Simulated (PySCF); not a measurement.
B$_{2}$H$_{4}$NO$_{2}$PS$_{2}$ (SMILES O=P1(O)SBNBS1)

```json
{"atom": "S", "x (Å)": "-0.6764", "y (Å)": "-1.7586", "z (Å)": "0.1820"}
{"atom": "B", "x (Å)": "0.9313", "y (Å)": "-1.3471", "z (Å)": "-0.4895"}
{"atom": "N", "x (Å)": "1.4974", "y (Å)": "-0.0486", "z (Å)": "-0.4547"}
{"atom": "B", "x (Å)": "1.2436", "y (Å)": "1.1402", "z (Å)": "0.2732"}
{"atom": "S", "x (Å)": "-0.2721", "y (Å)": "1.4640", "z (Å)": "1.1690"}
{"atom": "P", "x (Å)": "-1.4570", "y (Å)": "0.1931", "z (Å)": "-0.0329"}
{"atom": "O", "x (Å)": "-1.5489", "y (Å)": "0.6293", "z (Å)": "-1.4189"}
{"atom": "O", "x (Å)": "-2.8743", "y (Å)": "0.1527", "z (Å)": "0.6787"}
{"atom": "H", "x (Å)": "1.5574", "y (Å)": "-2.2328", "z (Å)": "-0.9242"}
{"atom": "H", "x (Å)": "2.3858", "y (Å)": "-0.0116", "z (Å)": "-0.9376"}
{"atom": "H", "x (Å)": "2.0839", "y (Å)": "1.9479", "z (Å)": "0.3592"}
{"atom": "H", "x (Å)": "-2.8706", "y (Å)": "-0.1286", "z (Å)": "1.5956"}
```

Geometry: GFN2-xTB.

Computed with PySCF, PBE0/pcSseg-1, SCF density, gas phase, non-relativistic.

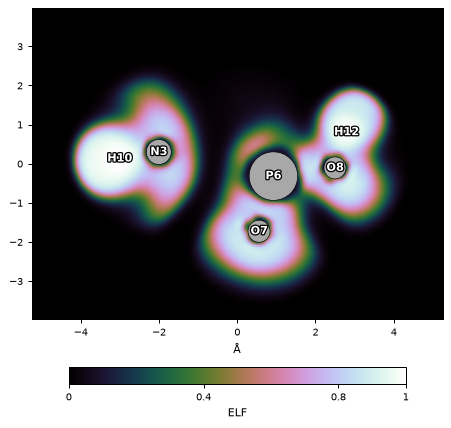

Figure 1. ELF on the plane of atoms O7, P6 and O8. Grey discs cover the atomic cores.

> Interpret the plot.

Atoms in the plane: N, P, O and H.
P–O (1.46 Å): the ELF peaks at about 0.85 between the atoms; a short, strongly polar bond.
O–H (0.96 Å): the ELF climbs to about 1 towards the hydrogen, as it does in any bond to H: an ordinary covalent bond to hydrogen.
P–O (1.59 Å): the ELF peaks at about 0.85 between the atoms, as expected for a polar covalent bond.
N–H (1.01 Å): the ELF climbs to about 1 towards the hydrogen (an ordinary covalent bond to hydrogen).
The ELF also peaks beside O7, O8 and N3, away from the bonds: lone-pair regions.

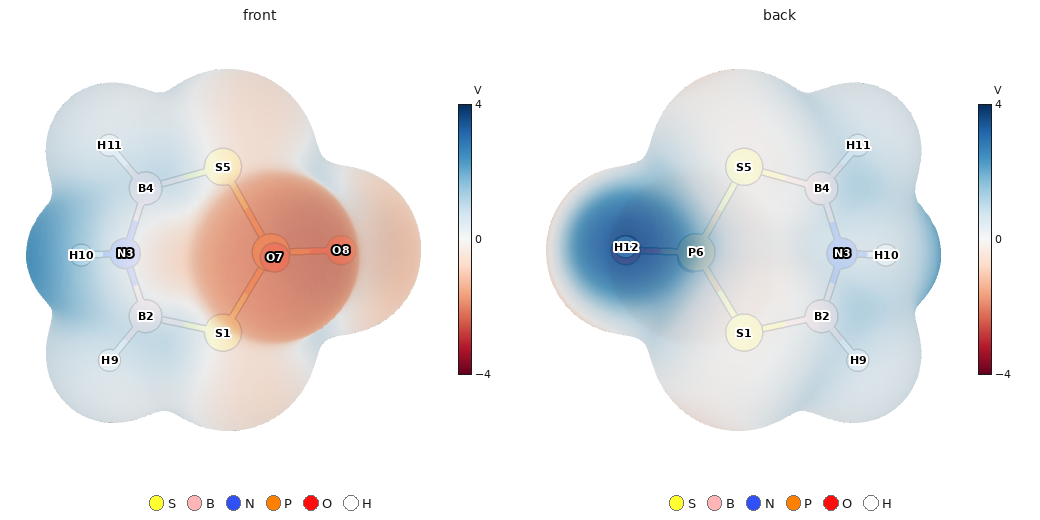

Figure 2. The electrostatic potential painted on the density surface at 0.002 e/bohr³, seen from the front and from behind; the colour scale runs from red (negative) to blue (positive).

> Where is the surface potential most negative and most positive?

The most negative region (about −2.0 V) lies over O7, the most positive (about +3.3 V) over H12. O7 is a likely acceptor of a hydrogen bond.

> How polar is the molecule by this calculation?

Its dipole moment is 3.80 D.

The PBE0/pcSseg-1 NMR shielding run behind this (12 atoms in its input) needed 20 s of wall time on one thread of AMD EPYC 9R45, with a peak memory of 0.98 GiB. The host was shared with other jobs, which can slow a run.
